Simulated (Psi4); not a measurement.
Property calculation of C$_{2}$H$_{5}$I

System: C$_{2}$H$_{5}$I.
Method: CASSCF/def2-SVP, RHF, core potentials def2 (Psi4 1.11).

The geometry comes from this level: PBE0-D4/def2-TZVP.

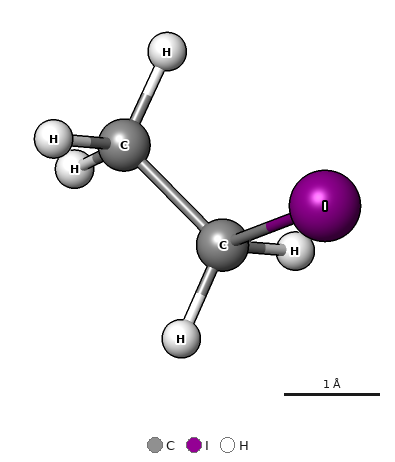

**Figure 1.** The input geometry (ball-and-stick view, seen at an oblique angle).

### Input file (input.in)
```
memory 1600 MB

molecule geom {
  0 1
  C     -0.94522211     1.10016076    -0.56657769
  C      0.47743931    -1.19793518     0.32886904
  I      3.99765892    -0.21911374     2.10173450
  H     -2.71886236     0.50710801    -1.45321829
  H      0.14082239     2.16643872    -1.95701927
  H     -1.40187443     2.36272457     0.99775650
  H      0.99941946    -2.45823133    -1.20899008
  H     -0.54938118    -2.26115179     1.75748309
  units au
  symmetry c1
}

set {
  basis               def2-SVP
  puream              true
  scf_type            df
  restricted_docc     [18]
  active              [7]
  mcscf_type          df
  mcscf_maxiter       80
  mcscf_r_convergence 0.0001
  mcscf_e_convergence 1e-06
  nat_orbs            true
}

energy_value, wavefunction = energy('casscf', return_wfn=True)
oeprop(wavefunction, 'DIPOLE', 'QUADRUPOLE', 'MULLIKEN_CHARGES', 'LOWDIN_CHARGES')
```

Launched with:
```bash
psi4 -n 1 input.in input.out
```

### Log
```
Psi4 1.11 release

   => Loading Basis Set <=

    Name: DEF2-SVP
    Role: ORBITAL
    Keyword: BASIS

    !!!  WARNING: ECP capability is in beta. Please check occupations closely.  !!!

         ---------------------------------------------------------
                                   SCF
                              RHF Reference
                        1 Threads,   1525 MiB Core
         ---------------------------------------------------------

  ==> Geometry <==

    Molecular point group: c1
    Full point group: C1

    Geometry (in Bohr), charge = 0, multiplicity = 1:

       Center              X                  Y                   Z               Mass
    ------------   -----------------  -----------------  -----------------  -----------------
         C           -4.139645685911     1.283947970252    -2.246598121215    12.000000000000
         C           -2.716984265911    -1.014147969748    -1.351151391215    12.000000000000
         I            0.803235344089    -0.035326529748     0.421714068785   126.904471900000
         H           -5.913285935911     0.690895220252    -3.133238721215     1.007825032230
         H           -3.053601185911     2.350225930252    -3.637039701215     1.007825032230
         H           -4.596298005911     2.546511780252    -0.682263931215     1.007825032230
         H           -2.195004115911    -2.274444119748    -2.889010511215     1.007825032230
         H           -3.743804755911    -2.077364579748     0.077462658785     1.007825032230

  Running in c1 symmetry.

  Rotational constants: A =      0.98884  B =      0.09983  C =      0.09387 [cm^-1]
  Rotational constants: A =  29644.75953  B =   2992.94777  C =   2814.12634 [MHz]
  Nuclear repulsion =  121.359122360299111

  Charge       = 0
  Multiplicity = 1
  Electrons    = 42
  Nalpha       = 21
  Nbeta        = 21

  ==> Algorithm <==

  SCF Algorithm Type is DF.
  DIIS enabled.
  MOM disabled.
  Fractional occupation disabled.
  Guess Type is SAD.
  Energy threshold   = 1.00e-08
  Density threshold  = 1.00e-08
  Integral threshold = 1.00e-12

  ==> Primary Basis <==

  Basis Set: DEF2-SVP
    Blend: DEF2-SVP
    Number of shells: 37
    Number of basis functions: 79
    Number of Cartesian functions: 83
    Spherical Harmonics?: true
    Max angular momentum: 2

  Core potential: DEF2-SVP
    Number of shells: 4
    Number of ECP primitives: 29
    Number of ECP core electrons: 28
    Max angular momentum: 3

   => Loading Basis Set <=

    Name: (DEF2-SVP AUX)
    Role: JKFIT
    Keyword: DF_BASIS_SCF

  ==> Integral Setup <==

  DFHelper Memory: AOs need 0.024 GiB; user supplied 1.118 GiB.
  SCF_SUBTYPE=INCORE selected. In-core MEM_DF algorithm will be used.
  Using in-core AOs.

  ==> MemDFJK: Density-Fitted J/K Matrices <==

    J tasked:                   Yes
    K tasked:                   Yes
    wK tasked:                   No
    Memory [MiB]:              1144
    Algorithm:                 Core
    Schwarz Cutoff:           1E-12
    Mask sparsity (%):       0.5448
    Fitting Condition:        1E-10

   => Auxiliary Basis Set <=

  Basis Set: (DEF2-SVP AUX)
    Blend: DEF2-UNIVERSAL-JKFIT
    Number of shells: 126
    Number of basis functions: 458
    Number of Cartesian functions: 587
    Spherical Harmonics?: true
    Max angular momentum: 5

  Minimum eigenvalue in the overlap matrix is 4.0698638432E-03.
  Reciprocal condition number of the overlap matrix is 7.0751686453E-04.
    Using symmetric orthogonalization.

  ==> Pre-Iterations <==

  SCF Guess: Superposition of Atomic Densities via on-the-fly atomic UHF (no occupation information).

   -------------------------
    Irrep   Nso     Nmo
   -------------------------
     A         79      79
   -------------------------
    Total      79      79
   -------------------------

  ==> Iterations <==

                           Total Energy        Delta E     RMS |[F,P]|

   @DF-RHF iter SAD:  -371.47124696810778   -3.71471e+02   0.00000e+00
   @DF-RHF iter   1:  -375.10534488642384   -3.63410e+00   5.62779e-03 DIIS/ADIIS
   @DF-RHF iter   2:  -375.22431909633980   -1.18974e-01   2.31087e-03 DIIS/ADIIS
   @DF-RHF iter   3:  -375.23941231448674   -1.50932e-02   4.73835e-04 DIIS/ADIIS
   @DF-RHF iter   4:  -375.24086035990462   -1.44805e-03   2.29292e-04 DIIS/ADIIS
   @DF-RHF iter   5:  -375.24106556987044   -2.05210e-04   4.30486e-05 DIIS
   @DF-RHF iter   6:  -375.24108700871875   -2.14388e-05   1.49285e-05 DIIS
   @DF-RHF iter   7:  -375.24108947605430   -2.46734e-06   4.41910e-06 DIIS
   @DF-RHF iter   8:  -375.24108967566264   -1.99608e-07   1.16136e-06 DIIS
   @DF-RHF iter   9:  -375.24108968815460   -1.24920e-08   1.61283e-07 DIIS
   @DF-RHF iter  10:  -375.24108968833451   -1.79909e-10   3.76260e-08 DIIS
   @DF-RHF iter  11:  -375.24108968834878   -1.42677e-11   9.22444e-09 DIIS
  Energy and wave function converged.

  ==> Post-Iterations <==

    Orbital Energies [Eh]
    ---------------------

    Doubly Occupied:

       1A    -11.290229     2A    -11.243333     3A     -7.720114
       4A     -5.576324     5A     -5.564599     6A     -5.564489
       7A     -2.271771     8A     -2.266609     9A     -2.266501
      10A     -2.254462    11A     -2.254460    12A     -1.053947
      13A     -0.901002    14A     -0.809842    15A     -0.645627
      16A     -0.597421    17A     -0.557761    18A     -0.525418
      19A     -0.437874    20A     -0.356549    21A     -0.355652

    Virtual:

      22A      0.113500    23A      0.181972    24A      0.222513
      25A      0.231131    26A      0.256123    27A      0.267578
      28A      0.358575    29A      0.459424    30A      0.523394
      31A      0.527316    32A      0.542662    33A      0.585277
      34A      0.588146    35A      0.597656    36A      0.606803
      37A      0.656240    38A      0.685000    39A      0.702799
      40A      0.823596    41A      0.864089    42A      0.866901
      43A      0.897172    44A      0.906832    45A      0.907183
      46A      0.932845    47A      0.934738    48A      0.944733
      49A      1.111288    50A      1.209226    51A      1.391618
      52A      1.432716    53A      1.598181    54A      1.772834
      55A      1.797465    56A      1.968027    57A      2.009994
      58A      2.021273    59A      2.048271    60A      2.101364
      61A      2.121640    62A      2.125805    63A      2.243946
      64A      2.339004    65A      2.449607    66A      2.549088
      67A      2.662063    68A      2.757715    69A      2.815576
      70A      2.882058    71A      3.073319    72A      3.183117
      73A      3.299140    74A      3.314055    75A      3.355483
      76A     19.197635    77A     19.210042    78A     19.499544
      79A     56.484312

    Final Occupation by Irrep:
              A
    DOCC [    21 ]
    NA   [    21 ]
    NB   [    21 ]

  @DF-RHF Final Energy:  -375.24108968834878

   => Energetics <=

    Nuclear Repulsion Energy =            121.3591223602991107
    One-Electron Energy =                -864.1724588232993938
    Two-Electron Energy =                 367.5722467746514894
    Total Energy =                       -375.2410896883487794

Computation Completed

Properties will be evaluated at   0.000000,   0.000000,   0.000000 [a0]

Properties computed using the SCF density matrix

 Multipole Moments:

 ------------------------------------------------------------------------------------
     Multipole            Electronic (a.u.)      Nuclear  (a.u.)        Total (a.u.)
 ------------------------------------------------------------------------------------

 L = 1.  Multiply by 2.5417464519 to convert [e a0] to [Debye]
 Dipole X            :         39.8107006          -40.5608901           -0.7501895
 Dipole Y            :         -2.1050398            1.9714610           -0.1335788
 Dipole Z            :         20.9249365          -21.3077356           -0.3827991
 Magnitude           :                                                    0.8527384

 ------------------------------------------------------------------------------------

	total time  =          2 seconds =       0.03 minutes
  Constructing Basis Sets for MCSCF...

   => Loading Basis Set <=

    Name: (DEF2-SVP AUX)
    Role: JKFIT
    Keyword: DF_BASIS_SCF

         ---------------------------------------------------------
                Multi-Configurational Self-Consistent Field
                            (a 'D E T C I' module)

         ---------------------------------------------------------

   ==> Parameters <==

    EX LEVEL       =        6      H0 BLOCKSIZE  =     1000
    VAL EX LEVEL   =        0      H0 GUESS SIZE =     1000
    H0COUPLINGSIZE =        0      H0 COUPLING   =       NO
    MAXITER        =       12      NUM PRINT     =       20
    NUM ROOTS      =        1      ICORE         =        1
    PRINT LVL      =        1      FCI           =      YES
    R CONV         = 1.00e-07      MIXED         =      YES
    E CONV         = 1.00e-06      MIXED4        =      YES
    R4S            =       NO      REPL OTF      =       NO
    DIAG METHOD    =      SEM      FOLLOW ROOT   =        0
    PRECONDITIONER = DAVIDSON      UPDATE        = DAVIDSON
    S              =   0.0000      Ms0           =      YES
    GUESS VECTOR   =  H0BLOCK      OPENTYPE      =     NONE
    COLLAPSE SIZE  =        1      HD AVG        = EVANGELISTI
    MAX NUM VECS   =       13      REF SYM       =     AUTO
    IOPEN        =       NO

    EX ALLOW       =  1  1  1  1  1  1
    STATE AVERAGE  =  0(1.00)

   ==> CI Orbital and Space information <==

   ------------------------------------
               Space    Total     A
   ------------------------------------
                 Nso       79    79
                 Nmo       79    79
               Ndocc       21    21
               Nsocc        0     0
   ------------------------------------
               MCSCF Spaces
   ------------------------------------
         Frozen DOCC        0     0
     Restricted DOCC       18    18
              Active        7     7
     Restricted UOCC       54    54
         Frozen UOCC        0     0
   ------------------------------------

   ==> Setting up CI strings <==

    There are 35 alpha and 35 beta strings
    The CI space requires 1225 (1.22E+03) determinants and 1 blocks

   ==> Setting up DF-MCSCF integrals <==

  DFHelper Memory: AOs need 0.024 GiB; user supplied 1.192 GiB.
  SCF_SUBTYPE=INCORE selected. In-core MEM_DF algorithm will be used.
  Using in-core AOs.

  ==> MemDFJK: Density-Fitted J/K Matrices <==

    J tasked:                   Yes
    K tasked:                   Yes
    wK tasked:                   No
    Memory [MiB]:              1220
    Algorithm:                 Core
    Schwarz Cutoff:           1E-12
    Mask sparsity (%):       0.5448
    Fitting Condition:        1E-10

   => Auxiliary Basis Set <=

  Basis Set: (DEF2-SVP AUX)
    Blend: DEF2-UNIVERSAL-JKFIT
    Number of shells: 126
    Number of basis functions: 458
    Number of Cartesian functions: 587
    Spherical Harmonics?: true
    Max angular momentum: 5

  DFHelper Memory: AOs need 0.024 GiB; user supplied 1.192 GiB.
  SCF_SUBTYPE=INCORE selected. In-core MEM_DF algorithm will be used.
  Using in-core AOs.

   ==> Starting DF-MCSCF iterations <==

           Iter         Total Energy       Delta E   Orb RMS    CI RMS  NCI NORB
   @DF-MCSCF  1:   -375.249244943742   -8.1553e-03  1.04e-03  5.75e-07    3    1  Initial CI
      Warning! Maxstep = 1.77, scaling to 0.50
   @DF-MCSCF  2:   -375.258614222029   -9.3693e-03  1.52e-03  4.24e-07    9    1  TS
      Warning! Maxstep = 0.56, scaling to 0.50
   @DF-MCSCF  3:   -375.271879711095   -1.3265e-02  1.19e-03  6.08e-07    9    1  TS
   @DF-MCSCF  4:   -375.277842385395   -5.9627e-03  6.01e-04  1.05e-06    8    1  TS, DIIS
   @DF-MCSCF  5:   -375.279425072221   -1.5827e-03  3.57e-04  2.00e-07    9    1  TS, DIIS
   @DF-MCSCF  6:   -375.280075683792   -6.5061e-04  2.61e-04  1.45e-07    9    1  TS, DIIS
   @DF-MCSCF  7:   -375.280464943268   -3.8926e-04  1.92e-04  1.31e-07    9    1  TS, DIIS
   @DF-MCSCF  8:   -375.280635203145   -1.7026e-04  1.58e-04  1.11e-07    8    1  TS, DIIS
   @DF-MCSCF  9:   -375.280623443340    1.1760e-05  1.59e-04  1.56e-07    6    1  TS, DIIS
   @DF-MCSCF 10:   -375.280526534148    9.6909e-05  1.31e-04  1.25e-07    9    1  TS, DIIS
   @DF-MCSCF 11:   -375.280459082037    6.7452e-05  7.73e-05  4.53e-08   10    1  TS, DIIS
   @DF-MCSCF 12:   -375.280448832780    1.0249e-05  5.07e-05  3.31e-08   10    1  TS, DIIS
   @DF-MCSCF 13:   -375.280476891918   -2.8059e-05  5.36e-05  1.98e-08   10    1  TS, DIIS
   @DF-MCSCF 14:   -375.280468296933    8.5950e-06  5.12e-05  4.62e-08    8    1  TS, DIIS
   @DF-MCSCF 15:   -375.280448815970    1.9481e-05  4.28e-05  1.35e-08   10    1  TS, DIIS
   @DF-MCSCF 16:   -375.280445856380    2.9596e-06  3.54e-05  1.18e-08   10    1  TS, DIIS
   @DF-MCSCF 17:   -375.280449106084   -3.2497e-06  3.09e-05  1.73e-08   10    1  TS, DIIS
   @DF-MCSCF 18:   -375.280455840973   -6.7349e-06  2.90e-05  1.28e-08   10    1  TS, DIIS
   @DF-MCSCF 19:   -375.280467305173   -1.1464e-05  3.07e-05  1.06e-08   10    1  TS, DIIS
   @DF-MCSCF 20:   -375.280436874647    3.0431e-05  2.93e-05  1.91e-08   10    1  TS, DIIS
   @DF-MCSCF 21:   -375.280425654643    1.1220e-05  2.79e-05  1.09e-08   10    1  TS, DIIS
   @DF-MCSCF 22:   -375.280422016886    3.6378e-06  2.82e-05  1.94e-08    9    1  TS, DIIS
   @DF-MCSCF 23:   -375.280420019627    1.9973e-06  2.70e-05  2.54e-08    9    1  TS, DIIS
   @DF-MCSCF 24:   -375.280420580065   -5.6044e-07  2.76e-05  1.22e-08    9    1  TS, DIIS

          @DF-MCSCF has converged!

   @DF-MCSCF Final Energy: -375.280420580064913

   Computing CI Natural Orbitals

   ==> Starting CI iterations <==

    H0 Block Eigenvalue = -375.28038881

    Simultaneous Expansion Method (Block Davidson Method)
    Using 1 initial trial vectors

     Iter   Root       Total Energy       Delta E      C RMS

   @CI  0:     0   -375.280388808097   -7.4660E+00   9.2954E-03
   @CI  1:     0   -375.280420311686   -3.1504E-05   8.0316E-04
   @CI  2:     0   -375.280420555896   -2.4421E-07   2.1261E-04 c

   ==> Energetics <==

    SCF energy =         -375.241089688348779
    Total MCSCF energy = -375.280420580064913

   ==> MCSCF root 0 information <==

    MCSCF Root 0 energy =  -375.280420555895773

   Active Space Natural occupation numbers:

         A   1.989022         A   1.988788         A   1.957868
         A   0.041619         A   0.011442         A   0.011184
         A   0.000077

   The 20 most important determinants:

    *   1   -0.983977  (    0,    0)  19AX 20AX 21AX
    *   2    0.123910  (    1,    1)  19AX 20AX 22AX
    *   3    0.039989  (    5,    5)  19AX 21AX 23AX
    *   4    0.039424  (   12,   12)  20AX 21AX 24AX
    *   5   -0.033234  (    0,    7)  19AX 20AA 21AA 22AB 23AB
    *   6   -0.033234  (    7,    0)  19AX 20AB 21AB 22AA 23AA
    *   7   -0.033152  (    0,   14)  19AA 20AX 21AA 22AB 24AB
    *   8   -0.033152  (   14,    0)  19AB 20AX 21AB 22AA 24AA
    *   9   -0.029120  (    1,   12)  19AA 20AX 21AB 22AA 24AB
    *  10   -0.029120  (   12,    1)  19AB 20AX 21AA 22AB 24AA
    *  11   -0.029075  (    1,    5)  19AX 20AA 21AB 22AA 23AB
    *  12   -0.029075  (    5,    1)  19AX 20AB 21AA 22AB 23AA
    *  13    0.026495  (    4,    4)  19AX 20AX 23AX
    *  14    0.026170  (    5,   12)  19AA 20AB 21AX 23AA 24AB
    *  15    0.026170  (   12,    5)  19AB 20AA 21AX 23AB 24AA
    *  16    0.026078  (   10,   10)  19AX 20AX 24AX
    *  17    0.023792  (    2,    2)  19AX 21AX 22AX
    *  18    0.023387  (    3,    3)  20AX 21AX 22AX
    *  19    0.018723  (    0,   18)  19AA 20AA 21AX 23AB 24AB
    *  20    0.018723  (   18,    0)  19AB 20AB 21AX 23AA 24AA

Properties will be evaluated at   0.000000,   0.000000,   0.000000 [a0]

Properties computed using the CASSCF density matrix

 Multipole Moments:

 ------------------------------------------------------------------------------------
     Multipole            Electronic (a.u.)      Nuclear  (a.u.)        Total (a.u.)
 ------------------------------------------------------------------------------------

 L = 1.  Multiply by 2.5417464519 to convert [e a0] to [Debye]
 Dipole X            :         39.8651159          -40.5608901           -0.6957742
 Dipole Y            :         -2.0962021            1.9714610           -0.1247411
 Dipole Z            :         20.9527595          -21.3077356           -0.3549760
 Magnitude           :                                                    0.7909931

 ------------------------------------------------------------------------------------

Properties will be evaluated at   0.000000,   0.000000,   0.000000 [a0]
OEProp: No title given, name of density matrix used for the following properties is 'T'

 Multipole Moments:

 ------------------------------------------------------------------------------------
     Multipole            Electronic (a.u.)      Nuclear  (a.u.)        Total (a.u.)
 ------------------------------------------------------------------------------------

 L = 1.  Multiply by 2.5417464519 to convert [e a0] to [Debye]
 Dipole X            :         39.8651159          -40.5608901           -0.6957742
 Dipole Y            :         -2.0962021            1.9714610           -0.1247411
 Dipole Z            :         20.9527595          -21.3077356           -0.3549760
 Magnitude           :                                                    0.7909931

 L = 2.  Multiply by 1.3450342976 to convert [e a0^2] to [Debye ang]
 Quadrupole XX       :       -275.3454194          247.4931981          -27.8522212
 Quadrupole XY       :         27.1115872          -26.2643606            0.8472266
 Quadrupole XZ       :       -123.6511316          125.1165333            1.4654017
 Quadrupole YY       :        -68.6995942           38.0674701          -30.6321241
 Quadrupole YZ       :         15.9313354          -15.4979513            0.4333840
 Quadrupole ZZ       :       -107.5765561           77.5460570          -30.0304991
 Traceless XX        :       -124.8048962          126.4576230            1.6527269
 Traceless YY        :         81.8409291          -82.9681050           -1.1271759
 Traceless ZZ        :         42.9639671          -43.4895180           -0.5255510

 ------------------------------------------------------------------------------------
  Mulliken Charges: (a.u.)
   Center  Symbol    Alpha    Beta     Spin     Total
       1     C     3.01366  3.01366  0.00000 -0.02733
       2     C     3.12179  3.12179  0.00000 -0.24359
       3     I    12.53719 12.53719  0.00000 -0.07439
       4     H     0.47808  0.47808  0.00000  0.04383
       5     H     0.47361  0.47361  0.00000  0.05277
       6     H     0.47361  0.47361  0.00000  0.05277
       7     H     0.45102  0.45102  0.00000  0.09796
       8     H     0.45102  0.45102  0.00000  0.09796

   Total alpha = 21.00000, Total beta = 21.00000, Total charge = -0.00000

  Lowdin Charges: (a.u.)
   Center  Symbol    Alpha    Beta     Spin     Total
       1     C     3.02433  3.02433  0.00000 -0.04865
       2     C     3.05946  3.05946  0.00000 -0.11893
       3     I    12.47526 12.47526  0.00000  0.04948
       4     H     0.48809  0.48809  0.00000  0.02382
       5     H     0.48825  0.48825  0.00000  0.02349
       6     H     0.48825  0.48825  0.00000  0.02349
       7     H     0.48818  0.48818  0.00000  0.02365
       8     H     0.48818  0.48818  0.00000  0.02365

  Total alpha = 21.00000, Total beta = 21.00000, Total charge = -0.00000

    Psi4 run time: 0:00:20.05
```

### Key numbers

| quantity | value |
| --- | --- |
| outcome | converged |
| total energy | −375.280421 hartree |
| SCF energy | −375.241090 hartree |
| CASSCF energy | −375.280421 hartree |
| correlation energy | −0.039331 hartree |
| basis functions | 79 |
| hardware | 1 thread of Intel Xeon @ 2.70GHz, 189 GiB of memory available, shared host |
| wall time | 22 s |
| peak memory | 0.28 GiB |

### Remarks

The record of the run, not the program, notes: active space taken by orbital order; may be a local solution.
